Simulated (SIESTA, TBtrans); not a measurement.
# 9 atomic layers of GaP(001), P-terminated, between Pt(100) leads (relaxed at zero bias, lead layers held): electron transport, part 2 of 3

Aim: how much does the transmission of 9 atomic layers of GaP(001), P-terminated, between Pt(100) leads (relaxed at zero bias, lead layers held) hang on the level of theory, and what does each level cost? The current runs along the third cell vector; the first and last atoms are layers of the leads.

SIESTA 5.4.2 and TBtrans 5.4.2; PBE, numerical atomic orbitals (DZP), PseudoDojo norm-conserving files converted to PSML; other levels are named step by step (the session's first sound run).

So far. Step 2 (Relaxation with the leads held): The path lists 4 of the run's 5 geometries; the energy of the last one is missing from the table. From the first geometry to the last the energy changes by -0.413 eV. Step 3 (The electrode): SIESTA lists orbital radii in bohr. The longest on the lead's atoms, 6.39 bohr, is 3.38 Å, so two such orbitals overlap up to 6.77 Å; the nearest atoms of layers two apart are 10.12 Å apart.

## (4) The junction at zero bias, case PBE, DZP, periodic

This step: PBE, numerical atomic orbitals (DZP), PseudoDojo norm-conserving files converted to PSML; periodic run of the junction (SIESTA 5.4.2).

System of this step: 9 atomic layers of GaP(001), P-terminated, between Pt(100) leads as built, then relaxed. The cell holds 35 atoms: 26 Pt, 5 P and 4 Ga. Its edges and angles: a = 3.970 Å, b = 3.970 Å, c = 37.724 Å, α = 90.0°, β = 90.0°, γ = 90.0°. Regions: left electrode layer, 8 atoms (8 Pt); scattering region, 19 atoms (10 Pt, 5 P and 4 Ga); right electrode layer, 8 atoms (8 Pt). The structure's axis is c.

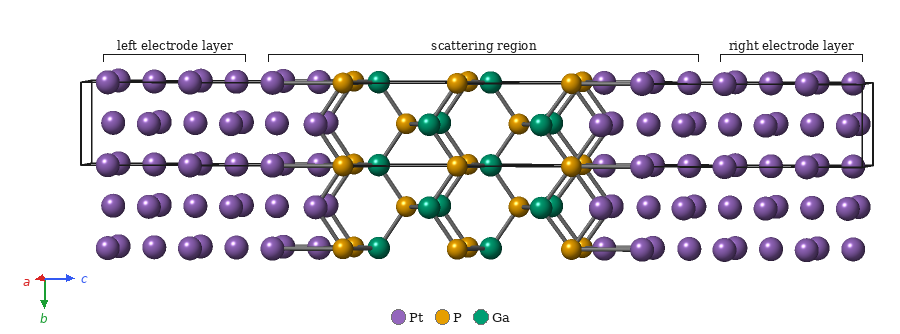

The cell of this step (platinum purple, phosphorus orange, gallium teal). 1×2×1 cells are drawn. Some periodic images of atoms are drawn too.

The junction runs as a periodic cell, and its Hamiltonian is saved for the transmission.

Input file DEV.fdf:

```
SystemLabel DEV
NumberOfAtoms 35
NumberOfSpecies 3
%block ChemicalSpeciesLabel
  1 78 Pt
  2 15 P
  3 31 Ga
%endblock ChemicalSpeciesLabel
LatticeConstant 1.0 Ang
%block LatticeVectors
  3.970000 0.000000 0.000000
  0.000000 3.970000 0.000000
  0.000000 0.000000 37.724407
%endblock LatticeVectors
AtomicCoordinatesFormat Ang
%block AtomicCoordinatesAndAtomicSpecies
  0.000000 0.000000 0.992500 1
  1.985000 1.985000 0.992500 1
  1.985000 0.000000 2.977500 1
  0.000000 1.985000 2.977500 1
  0.000000 0.000000 4.962500 1
  1.985000 1.985000 4.962500 1
  1.985000 0.000000 6.947500 1
  0.000000 1.985000 6.947500 1
  0.000000 0.000000 8.948576 1
  1.985000 1.985000 8.897603 1
  1.985000 0.000000 10.935070 1
  -0.000000 1.985000 11.031981 1
  0.000000 0.000000 12.351994 2
  1.985000 0.000000 13.818599 3
  1.985000 1.985000 15.152121 2
  0.000000 1.985000 16.512313 3
  0.000000 0.000000 17.869722 2
  1.985000 -0.000000 19.227077 3
  1.985000 1.985000 20.587263 2
  0.000000 1.985000 21.920753 3
  0.000000 0.000000 23.387761 2
  1.985000 -0.000000 24.708209 1
  0.000000 1.985000 24.805479 1
  -0.000000 -0.000000 26.796673 1
  1.985000 1.985000 26.848438 1
  1.985000 0.000000 28.814856 1
  0.000000 1.985000 28.798070 1
  0.000000 0.000000 30.776907 1
  1.985000 1.985000 30.776907 1
  1.985000 0.000000 32.761907 1
  0.000000 1.985000 32.761907 1
  0.000000 0.000000 34.746907 1
  1.985000 1.985000 34.746907 1
  1.985000 0.000000 36.731907 1
  0.000000 1.985000 36.731907 1
%endblock AtomicCoordinatesAndAtomicSpecies
XC.Functional GGA
XC.Authors PBE
PAO.BasisSize DZP
PAO.EnergyShift 0.01 Ry
PAO.SplitNorm 0.15
Mesh.Cutoff 300 Ry
ElectronicTemperature 300 K
Spin non-polarized
MaxSCFIterations 200
SCF.MustConverge true
SCF.DM.Tolerance 0.0001
SCF.H.Tolerance 0.001 eV
SCF.Mixer.Method Pulay
SCF.Mixer.Weight 0.05
SCF.Mixer.History 10
WriteMullikenPop 1
%block kgrid.MonkhorstPack
  8 0 0 0.0
  0 8 0 0.0
  0 0 2 0.0
%endblock kgrid.MonkhorstPack
%block TS.Elecs
  Left
  Right
%endblock TS.Elecs
%block TS.Elec.Left
  HS ELEC.TSHS
  DM-init bulk
  chemical-potential Left
  semi-inf-direction -A3
  electrode-position 1
  bulk true
  Eta 0.0001 eV
  Out-of-core false
  tbt.Out-of-core false
%endblock TS.Elec.Left
%block TS.Elec.Right
  HS ELEC.TSHS
  DM-init bulk
  chemical-potential Right
  semi-inf-direction +A3
  electrode-position end -1
  bulk true
  Eta 0.0001 eV
  Out-of-core false
  tbt.Out-of-core false
%endblock TS.Elec.Right
%block TS.ChemPots
  Left
  Right
%endblock TS.ChemPots
%block TS.ChemPot.Left
  mu V/2
  contour.eq
    begin
      C-Left
      T-Left
    end
%endblock TS.ChemPot.Left
%block TS.Contour.C-Left
  part circle
  from -120.0 eV + V/2 to -10 kT + V/2
  points 40
  method g-legendre
%endblock TS.Contour.C-Left
%block TS.Contour.T-Left
  part tail
  from prev to inf
  points 10
  method g-fermi
%endblock TS.Contour.T-Left
%block TS.ChemPot.Right
  mu -V/2
  contour.eq
    begin
      C-Right
      T-Right
    end
%endblock TS.ChemPot.Right
%block TS.Contour.C-Right
  part circle
  from -120.0 eV - V/2 to -10 kT - V/2
  points 40
  method g-legendre
%endblock TS.Contour.C-Right
%block TS.Contour.T-Right
  part tail
  from prev to inf
  points 10
  method g-fermi
%endblock TS.Contour.T-Right
TS.Elecs.Neglect.Principal true
TS.Contours.Eq.Pole 2.5 eV
%block TS.Contours.nEq
  neq
%endblock TS.Contours.nEq
%block TS.Contour.nEq.neq
  part line
  from -|V|/2 - 5 kT to |V|/2 + 5 kT
  delta 0.02 eV
  method mid-rule
%endblock TS.Contour.nEq.neq
Diag.ParallelOverK true
SaveElectrostaticPotential true
DM.UseSaveDM true
SolutionMethod diagon
TS.HS.Save true
```

Command:

```sh
$ OMP_NUM_THREADS=1 mpirun -n 4 siesta DEV.fdf > periodic.scf0.out
```

Log:

```text
[set-up: chosen lines alone; mixer, timer, moment and ruler lines and repeats of a warning are left out throughout]
                           *  WELCOME TO SIESTA  *
reinit: Reading from file DEV.fdf
reinit: System Label: DEV
Semicore shell(s) with  8 electrons included in the valence for Pt
Semicore shell(s) with 10 electrons included in the valence for Ga
# WARNING: This information might be incomplete!
siesta: System type = bulk
initatomlists: Number of atoms, orbitals, and projectors:     35   631   994
redata: Spin configuration                          = none
redata: Mesh Cutoff                                 =   300.0000 Ry
redata: Max. number of SCF Iter                     =      200
Total number of electrons:   545.000000
siesta: k-grid: Number of k-points = 77
Attempting to read DM from file... Failed...
InitMesh: MESH = 48 x 48 x 400 = 921600
InitMesh: Mesh cutoff (required, used) =   300.000   310.726 Ry
[...]
iscf     Eharris(eV)        E_KS(eV)     FreeEng(eV)     dDmax    Ef(eV) dHmax(eV)
   scf:    1   -89717.211124   -97664.463595   -97664.548960  1.056993  0.096119441.161198
   scf:    2   457705.088461    69008.416098    69008.387036 37.042562  0.709573**********
   scf:    3   -91359.744106  -100797.688018  -100797.751337 37.167252 -1.356954183.107385
   scf:    4   -98298.016705  -100893.982555  -100894.060581  0.709179 -1.251628189.781220
   scf:    5  -100102.001821  -100818.752657  -100818.826771  0.297335 -1.306994179.174723
   scf:    6  -101293.820786  -101557.251981  -101557.358790  0.380372 -1.388416 37.755927
   scf:    7  -101589.171383  -101575.057233  -101575.157947  0.037002 -1.402135 24.697791
   scf:    8  -101572.020378  -101578.328210  -101578.434345  0.083610 -1.495549 38.641071
   scf:    9  -101520.423818  -101570.725932  -101570.838320  0.290457 -1.866449 55.851487
   scf:   10  -101048.426469  -101456.195879  -101456.287023  0.223941 -2.042736 70.424535
   scf:   11  -101625.319502  -101551.342567  -101551.448863  0.065389 -2.114769 45.174891
   scf:   12  -101465.358667  -101596.992512  -101597.092749  0.214819 -2.346656 29.661510
   scf:   13  -101601.043203  -101622.462794  -101622.576306  0.127761 -2.424531 17.057331
   scf:   14  -101592.425201  -101613.040664  -101613.149885  0.075723 -2.318554 23.353519
   scf:   15  -101621.707544  -101617.868494  -101617.978735  0.039977 -2.430597 16.056060
   scf:   16  -101628.657206  -101629.064993  -101629.175063  0.052492 -2.517464  2.739359
   scf:   17  -101628.403771  -101628.829968  -101628.939548  0.008104 -2.520163  4.048969
   scf:   18  -101629.037910  -101629.176302  -101629.287100  0.009329 -2.532791  0.844374
   scf:   19  -101629.090060  -101629.143240  -101629.254416  0.001927 -2.534224  1.623631
   scf:   20  -101628.947903  -101629.151899  -101629.262898  0.007605 -2.535392  1.689986
   scf:   21  -101629.165713  -101629.202308  -101629.313755  0.003318 -2.538704  0.485566
   scf:   22  -101629.207804  -101629.205623  -101629.317163  0.001532 -2.542555  0.398326
   scf:   23  -101629.209224  -101629.209705  -101629.321195  0.001441 -2.542586  0.112874
   scf:   24  -101629.209805  -101629.210156  -101629.321832  0.001266 -2.545764  0.089593
   scf:   25  -101629.210627  -101629.210462  -101629.322162  0.000425 -2.546296  0.052344
   scf:   26  -101629.210463  -101629.210496  -101629.322215  0.000259 -2.546690  0.058949
   scf:   27  -101629.210655  -101629.210618  -101629.322464  0.000796 -2.547613  0.029853
   scf:   28  -101629.210674  -101629.210649  -101629.322509  0.000174 -2.547448  0.017220
   scf:   29  -101629.210656  -101629.210655  -101629.322530  0.000190 -2.547376  0.017038
   scf:   30  -101629.210683  -101629.210672  -101629.322549  0.000206 -2.547211  0.010313
   scf:   31  -101629.210676  -101629.210677  -101629.322568  0.000437 -2.547546  0.006974
   scf:   32  -101629.210670  -101629.210674  -101629.322571  0.000117 -2.547739  0.005754
   scf:   33  -101629.210665  -101629.210670  -101629.322572  0.000108 -2.548084  0.003093
   scf:   34  -101629.210666  -101629.210668  -101629.322572  0.000042 -2.548210  0.002386
   scf:   35  -101629.210659  -101629.210663  -101629.322573  0.000056 -2.548308  0.002079
   scf:   36  -101629.210662  -101629.210662  -101629.322573  0.000021 -2.548363  0.001863
   scf:   37  -101629.210655  -101629.210659  -101629.322573  0.000042 -2.548430  0.002032
   scf:   38  -101629.210660  -101629.210659  -101629.322573  0.000016 -2.548445  0.001240
   scf:   39  -101629.210662  -101629.210660  -101629.322573  0.000020 -2.548465  0.000604
SCF Convergence by DM+H criterion
max |DM_out - DM_in|         :     0.0000195868
max |H_out - H_in|      (eV) :     0.0006035602
SCF cycle converged after 39 iterations
[...]
siesta: E_KS(eV) =          -101629.2107
[...]
Max    0.308739    constrained
[...]
siesta: Final energy (eV):
siesta:  Band Struct. =  -16462.532670
siesta:       Kinetic =   33513.808272
siesta:       Hartree =  177803.561510
siesta:         Edftu =       0.000000
siesta:       Eso     =       0.000000
siesta:    Ext. field =       0.000000
siesta:         Exch. =  -18193.802365
siesta:         Corr. =   -1170.248726
siesta:     Bulk bias =       0.000000
siesta:   Exch.-corr. =  -19364.051091
siesta:  Ion-electron = -391763.201388
siesta:       Ion-ion =   98180.672037
siesta:       Ekinion =       0.000000
siesta: D3 dispersion =       0.000000
siesta:         Total = -101629.210660
siesta:         Fermi =      -2.548465
[...]
WARNING: BASIS_ENTHALPY and BASIS_HARRIS_ENTHALPY files are deprecated. They will be removed in future releases.
[...]
Job completed
Job completed
```

It took 11 min on 4 MPI ranks of Arm Neoverse V2, shared host; peak memory 1.6 GiB.

Numbers from this step:

```yaml
free_energy: -101629.3226 eV
fermi_energy: -2.548 eV
orbitals: 631
lead_step: 0.004020 eV
```

This run is periodic; the leads' self-energies come in only at the next step. Counted from each run's Fermi level, the end layer's on-site energies lie 0.0040 eV from those of the bulk electrode, a small step on average.

## (5) T(E) at 0 V, case PBE, DZP, periodic

This step: PBE, numerical atomic orbitals (DZP), PseudoDojo norm-conserving files converted to PSML; Hamiltonian of the periodic cell between leads' self-energies (TBtrans 5.4.2).

T(E) comes from the Green function of the saved Hamiltonian with both leads attached, energy by energy.

Input file TBT.fdf:

```
TS.Voltage 0 eV
TBT.HS DEV.TSHS
%block TBT.k
  14 0 0 0.0
  0 14 0 0.0
  0 0 1 0.0
%endblock TBT.k
%block TBT.Contour.line
  from -1.02 eV to 1.02 eV
  delta 0.04 eV
  method mid-rule
%endblock TBT.Contour.line
TBT.T.Bulk true
TBT.DOS.Gf true
TBT.T.Eig 0
TBT.Elecs.Eta 0.0001 eV
%include DEV.fdf
```

Command:

```sh
$ OMP_NUM_THREADS=1 mpirun -n 4 tbtrans TBT.fdf > periodic.tbt0.out
```

Log:

```text
[set-up: chosen lines alone; mixer, timer, moment and ruler lines and repeats of a warning are left out throughout]
                           *  WELCOME TO TBtrans  *
reinit: Reading from file TBT.fdf
reinit: System Label: DEV
tbt: Number of transport k-points = 100
tbt: Electronic temperature (reference)             =  300.0000 K
tbt: No applied bias
tbt:           >> Electrodes <<
tbt: >> Left
tbt:   Chemical shift                               =    0.000000 eV
tbt:   Electronic temperature                       =  300.000000 K
tbt:   Electrode self-energy imaginary Eta          =  0.1000E-03 eV
tbt: >> Right
tbt:   Chemical shift                               =    0.000000 eV
tbt:   Electronic temperature                       =  300.000000 K
tbt:   Electrode self-energy imaginary Eta          =  0.1000E-03 eV
ts:              >> TBtrans contour <<
 Left principal cell is perfect!
 Right principal cell is perfect!
Region (19): [A]-device
  [ 9 -- 27 ]
  [ 1 -- 8 ]
  [ 9 -- 14 ]
  [ 28 -- 35 ]
  [ 21 -- 27 ]
Region (4): [TRI] device region
tbt: [memory] sum of electrode and sparse: 14.351 MB
tbt: Estimated file size of DEV.TBT.nc: 12.345 MB
[...]
Currents (ensure entire Fermi function window):
Left -> Right, V [V] / I [A]:  0.00000     V /  0.00000     A
Left -> Right, V [V] / P [W]:  0.00000     V /  0.00000     W
```

The job ended after 7 min (4 MPI ranks; peak memory 0.24 GiB).

This step gave:

```yaml
transmission_at_the_fermi_level: 0.09464
open_channels_of_the_lead: 4.118
conductance: 0.09767 G₀
conductance_per_area: 4.80e13 S/m²
```

One spin. Transmission against energy, zero at the Fermi level:

| energy (eV) | transmission |
| --- | --- |
| -1.000 | 0.0446 |
| -0.960 | 0.0487 |
| -0.880 | 0.0416 |
| -0.760 | 0.0403 |
| -0.640 | 0.0367 |
| -0.520 | 0.0450 |
| -0.400 | 0.0444 |
| -0.280 | 0.0644 |
| -0.160 | 0.0897 |
| -0.040 | 0.0929 |
| 0.000 | 0.0946 |
| 0.040 | 0.100 |
| 0.080 | 0.120 |
| 0.160 | 0.107 |
| 0.200 | 0.116 |
| 0.280 | 0.104 |
| 0.320 | 0.115 |
| 0.400 | 0.0874 |
| 0.520 | 0.0600 |
| 0.640 | 0.0574 |
| 0.760 | 0.0744 |
| 0.880 | 0.0831 |
| 1.000 | 0.119 |

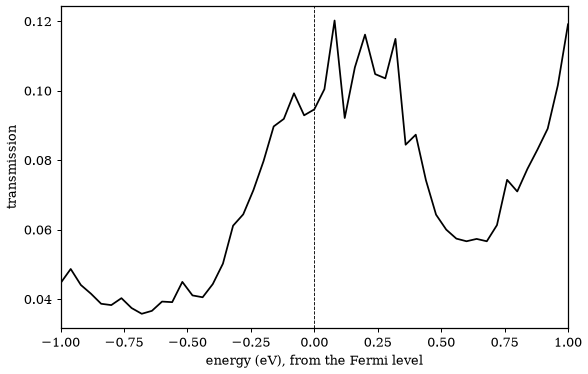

Transmission against energy.

At the mean Fermi level; k in fractions of b1, b2. Transmission by k, the first 40 of 100 rows:

| k1 | k2 | weight | t |
| --- | --- | --- | --- |
| -0.4286 | 0 | 0.0102 | 0.05853 |
| -0.3571 | 0 | 0.0102 | 0.07897 |
| -0.2857 | 0 | 0.0102 | 0.09698 |
| -0.2143 | 0 | 0.0102 | 0.06592 |
| -0.1429 | 0 | 0.0102 | 0.2411 |
| -0.07143 | 0 | 0.0102 | 0.546 |
| 0 | 0 | 0.005102 | 0.7592 |
| 0.5 | 0 | 0.005102 | 0.06847 |
| -0.4286 | 0.07143 | 0.0102 | 0.1291 |
| -0.3571 | 0.07143 | 0.0102 | 0.2235 |
| -0.2857 | 0.07143 | 0.0102 | 0.1966 |
| -0.2143 | 0.07143 | 0.0102 | 0.1087 |
| -0.1429 | 0.07143 | 0.0102 | 0.009886 |
| -0.07143 | 0.07143 | 0.0102 | 0.2319 |
| 0 | 0.07143 | 0.0102 | 0.5259 |
| 0.07143 | 0.07143 | 0.0102 | 0.2319 |
| 0.1429 | 0.07143 | 0.0102 | 0.009886 |
| 0.2143 | 0.07143 | 0.0102 | 0.1087 |
| 0.2857 | 0.07143 | 0.0102 | 0.1966 |
| 0.3571 | 0.07143 | 0.0102 | 0.2235 |
| 0.4286 | 0.07143 | 0.0102 | 0.1291 |
| 0.5 | 0.07143 | 0.0102 | 0.05805 |
| -0.4286 | 0.1429 | 0.0102 | 0.0145 |
| -0.3571 | 0.1429 | 0.0102 | 0.0231 |
| -0.2857 | 0.1429 | 0.0102 | 0.06893 |
| -0.2143 | 0.1429 | 0.0102 | 0.04201 |
| -0.1429 | 0.1429 | 0.0102 | 0.8501 |
| -0.07143 | 0.1429 | 0.0102 | 0.01167 |
| 0 | 0.1429 | 0.0102 | 0.2194 |
| 0.07143 | 0.1429 | 0.0102 | 0.01167 |
| 0.1429 | 0.1429 | 0.0102 | 0.8501 |
| 0.2143 | 0.1429 | 0.0102 | 0.04201 |
| 0.2857 | 0.1429 | 0.0102 | 0.06893 |
| 0.3571 | 0.1429 | 0.0102 | 0.0231 |
| 0.4286 | 0.1429 | 0.0102 | 0.0145 |
| 0.5 | 0.1429 | 0.0102 | 0.003787 |
| -0.4286 | 0.2143 | 0.0102 | 0.006099 |
| -0.3571 | 0.2143 | 0.0102 | 0.002926 |
| -0.2857 | 0.2143 | 0.0102 | 0.01519 |
| -0.2143 | 0.2143 | 0.0102 | 0.02159 |

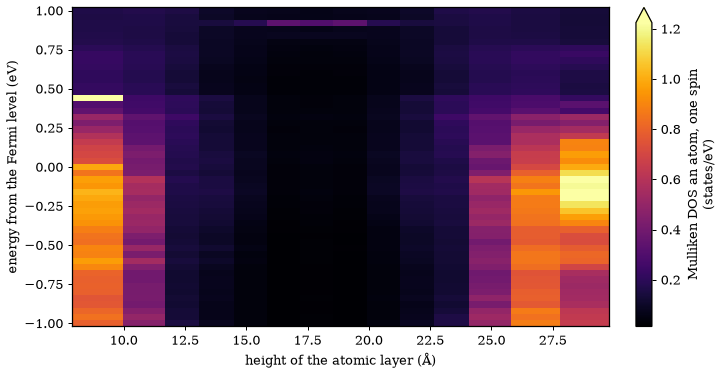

Mulliken DOS an atom, one spin over height of the atomic layer and energy from the Fermi level.

One spin. Table of open channels of the lead by energy, zero at the Fermi level:

| energy (eV) | open channels of the lead |
| --- | --- |
| -1.000 | 3.94 |
| -0.880 | 3.98 |
| -0.760 | 3.92 |
| -0.640 | 4.12 |
| -0.520 | 4.26 |
| -0.400 | 4.26 |
| -0.280 | 4.67 |
| -0.160 | 4.99 |
| -0.040 | 4.44 |
| 0.000 | 4.12 |
| 0.040 | 3.74 |
| 0.160 | 2.80 |
| 0.280 | 2.37 |
| 0.400 | 1.86 |
| 0.520 | 1.58 |
| 0.640 | 1.70 |
| 0.760 | 1.74 |
| 0.880 | 1.70 |
| 1.000 | 1.70 |

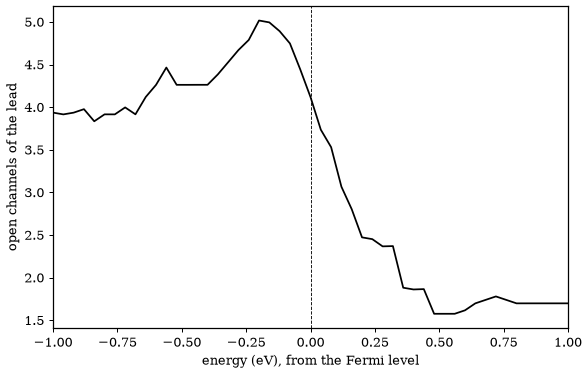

Open channels of the lead, plotted against energy.

One spin; device region. The density of states, device by energy, zero at the Fermi level; read off at these points:

| energy (eV) | density of states, device (states/eV) |
| --- | --- |
| -1.000 | 7.15 |
| -0.880 | 6.35 |
| -0.760 | 6.35 |
| -0.640 | 7.18 |
| -0.600 | 7.88 |
| -0.520 | 7.57 |
| -0.400 | 7.46 |
| -0.280 | 8.71 |
| -0.160 | 9.71 |
| -0.040 | 8.09 |
| 0.000 | 7.81 |
| 0.040 | 7.11 |
| 0.160 | 6.46 |
| 0.280 | 4.78 |
| 0.320 | 5.50 |
| 0.400 | 3.77 |
| 0.440 | 6.62 |
| 0.520 | 2.56 |
| 0.640 | 2.60 |
| 0.760 | 2.69 |
| 0.880 | 2.35 |
| 0.920 | 3.46 |
| 1.000 | 2.47 |

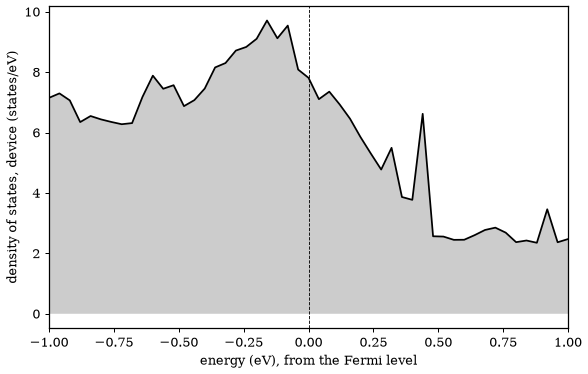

Density of states, device against energy.

The conductance is 0.0977 G0. By hand: With G0 = 2e²/h = 77.48 µS, G = 0.0977 × 77.48 µS = 7.57 µS, a resistance of 132 kΩ a cell. Per area that is a resistance of 0.0208 Ω µm².

## (6) The junction at zero bias, case basis SZP

This step: PBE, numerical atomic orbitals (SZP), PseudoDojo norm-conserving files converted to PSML; periodic run of the junction (SIESTA 5.4.2).

Changed here: basis SZP. A smaller basis is cheaper as a rule and a larger one more complete; the conductance shows what that is worth. The electrode was run again at this level first.

DEV.fdf: that of step 4 with these lines changed.

```diff
@@ -54,3 +54,3 @@
 XC.Authors PBE
-PAO.BasisSize DZP
+PAO.BasisSize SZP
 PAO.EnergyShift 0.01 Ry
@@ -85,3 +85,3 @@
   Eta 0.0001 eV
-  Out-of-core false
+  Out-of-core true
   tbt.Out-of-core false
@@ -96,3 +96,3 @@
   Eta 0.0001 eV
-  Out-of-core false
+  Out-of-core true
   tbt.Out-of-core false
```

Command:

```sh
$ OMP_NUM_THREADS=1 mpirun -n 4 siesta DEV.fdf > szp.scf0.out
```

Log:

```text
[...]
initatomlists: Number of atoms, orbitals, and projectors:     35   439   994
siesta: k-grid: Number of k-points = 77
Attempting to read DM from file... Failed...
InitMesh: MESH = 48 x 48 x 400 = 921600
[...]
iscf     Eharris(eV)        E_KS(eV)     FreeEng(eV)     dDmax    Ef(eV) dHmax(eV)
[...]
scf:   34  -101622.799832  -101622.799829  -101622.911935  0.000091 -2.645863  0.002023
   scf:   35  -101622.799826  -101622.799828  -101622.911936  0.000060 -2.646043  0.002220
   scf:   36  -101622.799834  -101622.799831  -101622.911937  0.000066 -2.646030  0.001224
   scf:   37  -101622.799832  -101622.799831  -101622.911937  0.000015 -2.646030  0.000861
[...]
SCF Convergence by DM+H criterion
max |DM_out - DM_in|         :     0.0000150490
max |H_out - H_in|      (eV) :     0.0008613034
SCF cycle converged after 37 iterations
siesta:         Total = -101622.799831
siesta:         Fermi =      -2.646030
Job completed
```

It took 4.5 min on 4 MPI ranks; peak memory 1.3 GiB.

Numbers from this step:

| Property | Result |
| --- | --- |
| free energy | -101622.9119 eV |
| Fermi energy | -2.646 eV |
| orbitals | 439 |
| lead step | 0.002555 eV |

Counted from each run's Fermi level, the end layer's on-site energies lie 0.0026 eV from those of the bulk electrode, a small step on average. The largest force on an atom between the electrode layers is 0.36 eV/Å.

(Continued in part 3 of 3.)

[Logs are printed without paths, hosts, clocks, repeated set-up lines and the standing remarks that a program may print on its own settings, such as how far it seeks lower states.]

[Hosts, paths, dates, database ids (printed as entryN), source tags and the programs' standing remarks are cut or masked in the printed files.]

[The hand estimate by Mott's formula is printed only where it lies within 25 % of the full integral.]
